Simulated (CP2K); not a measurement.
## Near-edge X-ray absorption of 3-methoxypyridine by TDDFT

Wanted: line positions and strengths at the C K edge of 3-methoxypyridine.

Program: CP2K 2026.2. Level of theory: linear-response TDDFT with core-valence separation, all-electron GAPW. Results are calculated unless marked as measured.

## 1. Starting point

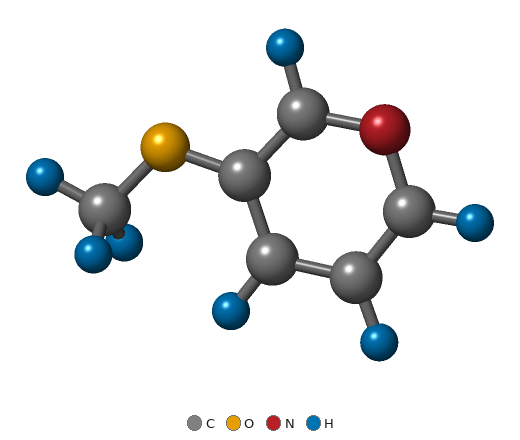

The cell as given, tilted (carbon grey, oxygen orange, nitrogen red, hydrogen blue).

Bond lengths: C1–O2 1.422 Å, O2–C3 1.364 Å, C3–C4 1.392 Å, C4–C5 1.396 Å, C5–C6 1.386 Å, C6–N7 1.348 Å, C3–C8 1.391 Å, N7–C8 1.356 Å, C1–H9 1.095 Å, C1–H10 1.095 Å, C1–H11 1.094 Å, C4–H12 1.084 Å, C5–H13 1.084 Å, C6–H14 1.086 Å. Angles: C1–O2–C3 116.8°, O2–C1–H9 111.1°, O2–C1–H10 111.1°, O2–C1–H11 107.8°, H9–C1–H10 111.2°, H9–C1–H11 107.7°, H10–C1–H11 107.7°, O2–C3–C4 126.6°, O2–C3–C8 116.1°, C4–C3–C8 117.2°, C3–C4–C5 119.5°, C3–C4–H12 122.1°, C5–C4–H12 118.4°, C4–C5–C6 118.6°.

## 2. Relaxing the start structure

The start structure is a rough guess, built from the bonding pattern.

The input, run.inp:

```
&GLOBAL
  PROJECT mol
  RUN_TYPE GEO_OPT
  PRINT_LEVEL LOW
  PREFERRED_DIAG_LIBRARY SCALAPACK
&END GLOBAL
&MOTION
  &GEO_OPT
    OPTIMIZER BFGS
    MAX_ITER 60
    MAX_FORCE 6.0E-4
    MAX_DR 6.0E-3
    RMS_DR 3.0E-3
  &END GEO_OPT
&END MOTION
&FORCE_EVAL
  &DFT
    BASIS_SET_FILE_NAME BASIS_MOLOPT_UZH
    POTENTIAL_FILE_NAME POTENTIAL_UZH
    CHARGE 0
    &MGRID
      CUTOFF 320
      REL_CUTOFF 40
    &END MGRID
    &SCF
      EPS_SCF 1.0E-6
      MAX_SCF 60
    &END SCF
    &XC
      &XC_FUNCTIONAL PBE
      &END XC_FUNCTIONAL
    &END XC
  &END DFT
  &SUBSYS
    &CELL
      ABC 15 15 15
      PERIODIC XYZ
    &END CELL
    &TOPOLOGY
      &CENTER_COORDINATES
      &END CENTER_COORDINATES
    &END TOPOLOGY
    &COORD
      C    -2.462100   -0.524100   -0.084400
      O    -1.653600    0.643600   -0.157400
      C    -0.304400    0.463300   -0.063900
      C     0.362300   -0.748100    0.095900
      C     1.755600   -0.761600    0.175100
      C     2.437000    0.442000    0.091300
      N     1.828100    1.634900   -0.063400
      C     0.474500    1.614000   -0.136900
      H    -2.245100   -1.206900   -0.912600
      H    -2.345300   -1.025200    0.882200
      H    -3.507400   -0.213300   -0.174200
      H    -0.166800   -1.692100    0.161900
      H     2.297600   -1.692600    0.299500
      H     3.521100    0.478200    0.148100
      H     0.008500    2.587700   -0.261400
    &END COORD
    &KIND C
      BASIS_SET TZV2P-MOLOPT-PBE-GTH-q4
      POTENTIAL GTH-PBE-q4
    &END KIND
    &KIND O
      BASIS_SET TZV2P-MOLOPT-PBE-GTH-q6
      POTENTIAL GTH-PBE-q6
    &END KIND
    &KIND N
      BASIS_SET TZV2P-MOLOPT-PBE-GTH-q5
      POTENTIAL GTH-PBE-q5
    &END KIND
    &KIND H
      BASIS_SET TZV2P-MOLOPT-PBE-GTH-q1
      POTENTIAL GTH-PBE-q1
    &END KIND
  &END SUBSYS
&END FORCE_EVAL
```

Launch:

```sh
$ OMP_NUM_THREADS=2 cp2k.psmp -i run.inp -o run.out
```

Numbers of over 12 decimals in the logs are rounded to 6 here.

Log:

```text
 [... set-up and first SCF ...]
    18 DIIS/Diag.  0.66E-06    1.4     0.00000093       -64.2286665637 -2.40E-12
  *** SCF run converged in    18 steps ***
  Electronic density on regular grids:        -41.9999999865        0.0000000135
  Core density on regular grids:               41.9999999973       -0.0000000027
  Total charge density on r-space grids:        0.0000000108
  Total charge density g-space grids:           0.0000000108
  Overlap energy of the core charge distribution:               3.40628e-06
[...]
Total charge density on r-space grids:        0.0000001189
  Total charge density g-space grids:           0.0000001189
  Overlap energy of the core charge distribution:               2.98075e-06
  Self energy of the core charge distribution:               -156.223601
  Core Hamiltonian energy:                                     47.621250
  Hartree energy:                                              63.324748
  Exchange-correlation energy:                                -18.953167
  Total energy:                                               -64.230767
 ENERGY| Total FORCE_EVAL ( QS ) energy [hartree]            -64.230767
```

Wall time 5.5 min (2 threads of Arm Neoverse V1, shared host); peak memory 1.6 GiB.

The optimisation converged. Bond lengths (Å): C1–O2 1.434, O2–C3 1.370, C3–C4 1.399, C3–C8 1.409, C4–C5 1.399, C5–C6 1.393, C6–N7 1.349, N7–C8 1.334, C–H 1.088 to 1.102.

## 3. C K edge, PBEh(45%), aug-cc-pVDZ

One atom of each bonding pattern is excited: C1 (bonded to O and 3 H), C3 (bonded to 2 C and O), C4 (bonded to 2 C and H), C5 (bonded to 2 C and H), C6 (bonded to C, N and H) and C8 (bonded to C, N and H).

The input, run.inp:

```
&GLOBAL
  PROJECT mol
  RUN_TYPE ENERGY
  PRINT_LEVEL LOW
  PREFERRED_DIAG_LIBRARY SCALAPACK
&END GLOBAL
&FORCE_EVAL
  &DFT
    BASIS_SET_FILE_NAME EMSL_BASIS_SETS
    POTENTIAL_FILE_NAME POTENTIAL
    AUTO_BASIS RI_XAS MEDIUM
    CHARGE 0
    &MGRID
      CUTOFF 300
      REL_CUTOFF 50
      NGRIDS 5
    &END MGRID
    &QS
      METHOD GAPW
    &END QS
    &POISSON
      PERIODIC NONE
      PSOLVER WAVELET
    &END POISSON
    &SCF
      SCF_GUESS ATOMIC
      EPS_SCF 1.0E-07
      MAX_SCF 60
    &END SCF
    &XC
      &XC_FUNCTIONAL
        &HYB_GGA_XC_PBEH
          _BETA 0.45
        &END HYB_GGA_XC_PBEH
      &END XC_FUNCTIONAL
      &HF
        FRACTION 0.45
        &MEMORY
          MAX_MEMORY 4800
        &END MEMORY
      &END HF
    &END XC
    &XAS_TDP
      &DONOR_STATES
        DEFINE_EXCITED BY_INDEX
        ATOM_LIST 1 3 4 5 6 8
        STATE_TYPES 1s 1s 1s 1s 1s 1s
        N_SEARCH 8
        LOCALIZE
      &END DONOR_STATES
      TAMM_DANCOFF T
      N_EXCITED 30
      GRID C 150 200
      &KERNEL
        RI_REGION 3
        &XC_FUNCTIONAL
          &HYB_GGA_XC_PBEH
            _BETA 0.45
          &END HYB_GGA_XC_PBEH
        &END XC_FUNCTIONAL
        &EXACT_EXCHANGE
          FRACTION 0.45
        &END EXACT_EXCHANGE
      &END KERNEL
    &END XAS_TDP
    &LOCALIZE
    &END LOCALIZE
  &END DFT
  &SUBSYS
    &CELL
      ABC 16 16 16
      PERIODIC NONE
    &END CELL
    &TOPOLOGY
      &CENTER_COORDINATES
      &END CENTER_COORDINATES
    &END TOPOLOGY
    &COORD
      C    -2.464612   -0.548433   -0.080769
      O    -1.649163    0.628200   -0.170940
      C    -0.293255    0.458397   -0.073335
      C     0.365260   -0.762914    0.102507
      C     1.761753   -0.746211    0.187000
      C     2.437547    0.468585    0.095098
      N     1.807570    1.649545   -0.076668
      C     0.476077    1.635315   -0.159085
      H    -2.236619   -1.254297   -0.895079
      H    -2.332887   -1.050841    0.890183
      H    -3.498515   -0.201188   -0.175644
      H    -0.180232   -1.701760    0.173355
      H     2.314875   -1.675450    0.322562
      H     3.526594    0.509394    0.160297
      H    -0.034392    2.591658   -0.299481
    &END COORD
    &KIND C
      BASIS_SET aug-cc-pVDZ
      POTENTIAL ALL
    &END KIND
    &KIND O
      BASIS_SET aug-cc-pVDZ
      POTENTIAL ALL
    &END KIND
    &KIND N
      BASIS_SET aug-cc-pVDZ
      POTENTIAL ALL
    &END KIND
    &KIND H
      BASIS_SET aug-cc-pVDZ
      POTENTIAL ALL
    &END KIND
  &END SUBSYS
&END FORCE_EVAL
```

Log:

```text
[banner, memory and clock lines left out]
 [... set-up lines ...]
 [... banner ...]
 TOTAL NUMBERS AND MAXIMUM NUMBERS
  Total number of            - Atomic kinds:                                   4
                             - Atoms:                                         15
                             - Shell sets:                                    99
                             - Shells:                                       107
                             - Primitive Cartesian functions:                185
                             - Cartesian basis functions:                    263
                             - Spherical basis functions:                    247
  Maximum angular momentum of the orbital basis functions:                     2
 SCF PARAMETERS         Density guess:                                    ATOMIC
                        max_scf:                                              60
                        max_scf_history:                                       0
                        max_diis:                                              4
                        eps_scf:                                        1.00E-07
                        eps_scf_history:                                0.00E+00
                        eps_diis:                                       1.00E-01
                        eps_eigval:                                     1.00E-05
                        level_shift [a.u.]:                             0.000000
                        Mixing method:                           DIRECT_P_MIXING
                        No outer SCF
 Extrapolation method: initial_guess
 Number of electrons:                                                         58
 Number of occupied orbitals:                                                 29
 Number of molecular orbitals:                                                29
 Number of orbital functions:                                                247
 Number of independent orbital functions:                                    247
 SCF WAVEFUNCTION OPTIMIZATION
  Step     Update method      Time    Convergence         Total energy    Change
     1 P_Mix/Diag. 0.40E+00   36.6     1.86276502      -364.8889053101 -3.65E+02
     2 P_Mix/Diag. 0.40E+00    6.6     1.10091469      -363.6182435308  1.27E+00
     3 P_Mix/Diag. 0.40E+00    6.6     0.66616422      -363.0413277310  5.77E-01
     4 P_Mix/Diag. 0.40E+00    6.7     0.39736094      -362.7655385567  2.76E-01
     5 P_Mix/Diag. 0.40E+00    6.6     0.23458780      -362.6262365842  1.39E-01
     6 P_Mix/Diag. 0.40E+00    6.6     0.13670350      -362.5523739362  7.39E-02
     7 P_Mix/Diag. 0.40E+00    6.6     0.07849001      -362.5116747957  4.07E-02
     8 DIIS/Diag.  0.18E-02    6.5     0.06684598      -362.4886085770  2.31E-02
     9 DIIS/Diag.  0.20E-03    6.6     0.00021017      -362.4560647024  3.25E-02
    10 DIIS/Diag.  0.12E-03    6.6     0.00050043      -362.4560648037 -1.01E-07
    11 DIIS/Diag.  0.83E-04    6.6     0.00022066      -362.4560648448 -4.10E-08
    12 DIIS/Diag.  0.11E-04    6.6     0.00003391      -362.4560648574 -1.26E-08
    13 DIIS/Diag.  0.96E-05    6.7     0.00000548      -362.4560648576 -1.89E-10
    14 DIIS/Diag.  0.39E-05    6.8     0.00000282      -362.4560648576 -6.13E-11
    15 DIIS/Diag.  0.10E-05    6.7     0.00000179      -362.4560648576 -1.45E-11
    16 DIIS/Diag.  0.38E-06    6.6     0.00000044      -362.4560648577 -3.07E-12
    17 DIIS/Diag.  0.41E-06    6.6     0.00000018      -362.4560648577  5.68E-14
    18 DIIS/Diag.  0.58E-07    6.6     0.00000008      -362.4560648577 -7.39E-13
  *** SCF run converged in    18 steps ***
  Electronic density on regular grids:        -43.0820388593       14.9179611407
  Core density on regular grids:               58.0000000000       -0.0000000000
  Hard and soft densities (Lebedev):         -309.2756837777     -294.3577221205
  Total Rho_soft + Rho1_hard - Rho1_soft      -58.0000005165
  Total charge density (r-space):              -0.0000005165
  Total Rho_soft + Rho0_soft (g-space):        -0.0000006061
  Overlap energy of the core charge distribution:               1.08039e-05
  Self energy of the core charge distribution:               -305.259494
  Core Hamiltonian energy:                                    -54.591890
  Hartree energy:                                             113.000210
  Exchange-correlation energy:                                -11.601611
  Hartree-Fock Exchange energy:                               -21.767504
  GAPW| Exc from hard and soft atomic rho1:                   -16.863196
  GAPW| local Eh = 1 center integrals:                        -65.372590
  Total energy:                                              -362.456065
  !===========================================================================!
  !                              XAS TDP                                      !
  !    Starting TDDFPT driven X-rays absorption spectroscopy calculations     !
  !===========================================================================!
  # Create and initialize the XAS_TDP environment
 LOCALIZE| The spread relative to a set of orbitals is computed
 LOCALIZE| Orbitals to be localized: Those with index between          1 and        8
 LOCALIZE| Spread defined by the Berry phase operator
[...]
# Diagonalize localized MOs wrt the KS matrix in the subspace of each excited
    atom for better donor state identification.
  # Assign the relevant subset of the    8  lowest energy MOs to excited atoms
                    Associated    Associated        Distance to   MO spread (Ang^2)
  Spin  MO index    atom index     atom kind    MO center (Ang)   -w_i ln(|z_ij|^2)
     1         3             3             C          1.052E-04           2.756E-02
     1         4             1             C          9.699E-05           2.756E-02
     1         5             8             C          5.914E-05           2.757E-02
     1         6             6             C          6.176E-05           2.757E-02
     1         7             4             C          1.876E-05           2.757E-02
     1         8             5             C          1.152E-05           2.757E-02
  # Integrating the xc kernel on the atomic grids ...
      Excited atom, natoms in RI_REGION:
                 1                    8
                 3                   12
                 4                   12
                 5                    9
                 6                    8
                 8                    8
  # Computing the RI 3-center Coulomb integrals ...
  # Computing the RI 3-center Exchange integrals for batch    1(/   3) of 2 atoms of kind: C
  # Start of calculations for donor state of type 1s for atom   5 of kind C
    The following localized MO(s) have been associated with the donor state(s)
    based on the overlap with the components of a minimal STO basis:
                                             Spin   MO index     overlap(sum)
                                                1          8          0.97809
    The next best overlap for spin 1 is 0.00000 for MO with index    1
    Mulliken population analysis retricted to the associated MO(s) yields:
                                                  Spin  MO index     charge
                                                     1         8      0.976
    Calculations done:
    First singlet XAS excitation energy (eV):                281.414051
  # Start of calculations for donor state of type 1s for atom   8 of kind C
    The following localized MO(s) have been associated with the donor state(s)
    based on the overlap with the components of a minimal STO basis:
                                             Spin   MO index     overlap(sum)
                                                1          5          0.98343
    The next best overlap for spin 1 is 0.00000 for MO with index    1
    Mulliken population analysis retricted to the associated MO(s) yields:
                                                  Spin  MO index     charge
                                                     1         5      0.982
    Calculations done:
    First singlet XAS excitation energy (eV):                281.650285
  # Computing the RI 3-center Exchange integrals for batch    2(/   3) of 2 atoms of kind: C
  # Start of calculations for donor state of type 1s for atom   4 of kind C
    The following localized MO(s) have been associated with the donor state(s)
    based on the overlap with the components of a minimal STO basis:
                                             Spin   MO index     overlap(sum)
                                                1          7          0.97910
    The next best overlap for spin 1 is 0.00000 for MO with index    1
    Mulliken population analysis retricted to the associated MO(s) yields:
                                                  Spin  MO index     charge
                                                     1         7      0.978
    Calculations done:
    First singlet XAS excitation energy (eV):                281.475798
  # Start of calculations for donor state of type 1s for atom   6 of kind C
    The following localized MO(s) have been associated with the donor state(s)
    based on the overlap with the components of a minimal STO basis:
                                             Spin   MO index     overlap(sum)
                                                1          6          0.98465
    The next best overlap for spin 1 is 0.00000 for MO with index    1
    Mulliken population analysis retricted to the associated MO(s) yields:
                                                  Spin  MO index     charge
                                                     1         6      0.984
    Calculations done:
    First singlet XAS excitation energy (eV):                281.933951
  # Computing the RI 3-center Exchange integrals for batch    3(/   3) of 2 atoms of kind: C
  # Start of calculations for donor state of type 1s for atom   1 of kind C
    The following localized MO(s) have been associated with the donor state(s)
    based on the overlap with the components of a minimal STO basis:
                                             Spin   MO index     overlap(sum)
                                                1          4          0.99337
    The next best overlap for spin 1 is 0.00000 for MO with index    1
    Mulliken population analysis retricted to the associated MO(s) yields:
                                                  Spin  MO index     charge
                                                     1         4      0.993
    Calculations done:
    First singlet XAS excitation energy (eV):                285.115063
  # Start of calculations for donor state of type 1s for atom   3 of kind C
    The following localized MO(s) have been associated with the donor state(s)
    based on the overlap with the components of a minimal STO basis:
                                             Spin   MO index     overlap(sum)
                                                1          3          0.98299
    The next best overlap for spin 1 is 0.00000 for MO with index    1
    Mulliken population analysis retricted to the associated MO(s) yields:
                                                  Spin  MO index     charge
                                                     1         3      0.982
    Calculations done:
    First singlet XAS excitation energy (eV):                283.160171
  !===========================================================================!
  !     End of TDDFPT driven X-rays absorption spectroscopy calculations      !
  !===========================================================================!
 ENERGY| Total FORCE_EVAL ( QS ) energy [hartree]           -362.456065
```

The job ended after 3 min (2 threads; peak memory 3.9 GiB; 5.6 min of CPU time).

247 basis functions. The leading line of an atom is its first one with 35 % of the strongest within 2.5 eV of its lowest line over the strength cut. The first lines with a strength over 0.0015, states within 0.01 eV together:

```tsv
atom	energy (eV)	states	strength, one atom
C1 (bonded to O and 3 H)	285.12	1	0.0382
	285.38	1	0.0021
	285.59	1	0.0071
	286.05	1	0.0120
	286.11	1	0.0246
	286.38	1	0.0070
	287.00	1	0.0033
C3 (bonded to 2 C and O)	283.16	1	0.0598
	286.49	1	0.0180
	287.32	1	0.0045
	288.42	1	0.0022
	288.43	1	0.0036
	288.59	1	0.0016
	288.80	1	0.0091
C4 (bonded to 2 C and H)	281.48	1	0.0497
	284.48	1	0.0106
	285.50	1	0.0027
	285.79	1	0.0021
	286.37	1	0.0023
	286.79	1	0.0054
	287.20	2	0.0058
C5 (bonded to 2 C and H)	281.41	1	0.0513
	284.32	1	0.0112
	285.32	1	0.0018
	285.79	1	0.0021
	286.25	1	0.0016
	286.63	1	0.0029
	286.91	1	0.0029
C6 (bonded to C, N and H)	281.93	1	0.0543
	284.99	1	0.0098
	285.77	1	0.0026
	286.40	2	0.0027
	286.99	1	0.0027
	287.29	1	0.0023
	287.70	2	0.0051
C8 (bonded to C, N and H)	281.65	1	0.0511
	283.96	1	0.0021
	285.37	1	0.0086
	285.83	1	0.0048
	286.30	1	0.0030
	287.18	1	0.0024
	287.93	1	0.0090
```

On this uncorrected scale the thresholds (GW2X ionisation energy less its shift, from the run below) lie at C1 287.6, C3 288.0, C4 286.6, C5 286.4, C6 286.8 and C8 286.9 eV; lines above them are discretised continuum.

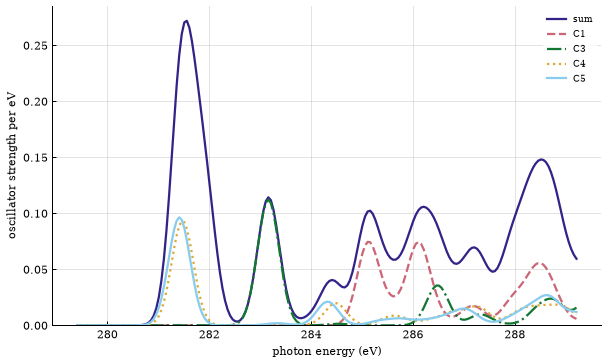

The C K spectrum of all atoms, Gaussian full width 0.5 eV.

(Continued in part 2 of 2.)

[Banner, clock and machine lines of the logs are left out without a mark of their own.]

[Logs are printed without paths, hosts, clocks, repeated set-up lines and the standing remarks that a program may print on its own settings, such as how far it seeks lower states.]

[Hosts, paths, dates, database ids (printed as entryN), source tags and the programs' standing remarks are cut or masked in the printed files.]
